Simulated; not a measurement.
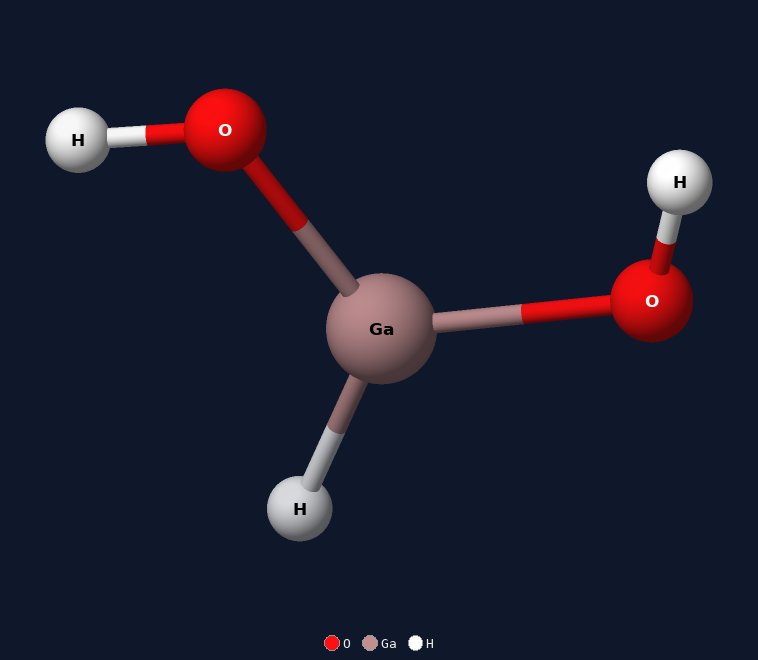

Ball-and-stick drawing of a structure.

Computed geometry: PBE0-D4/def2-TZVP optimisation.

Q: What is the molecular formula?

A: GaH₃O₂, 6 atoms: 1 gallium, 3 hydrogen and 2 oxygen.

Q: Give the symmetry (Schoenflies symbol).

A: Cs.

Q: How many atoms are distinct by symmetry?

A: 6: 1 O, 1 Ga, 1 O, 1 H, 1 H, 1 H.

Q: What is its SMILES?

A: [OH][GaH][OH]

Q: How many bonds of each kind are drawn?

A: 2 Ga–O, 2 O–H, 1 Ga–H.

Cost: a run of the PBE0-D4/def2-TZVP relaxation behind this (6 atoms in its input) took 10 s (wall time) on 4 threads of Arm Neoverse V1. The host was shared, so the time is rough. The program was a development build.
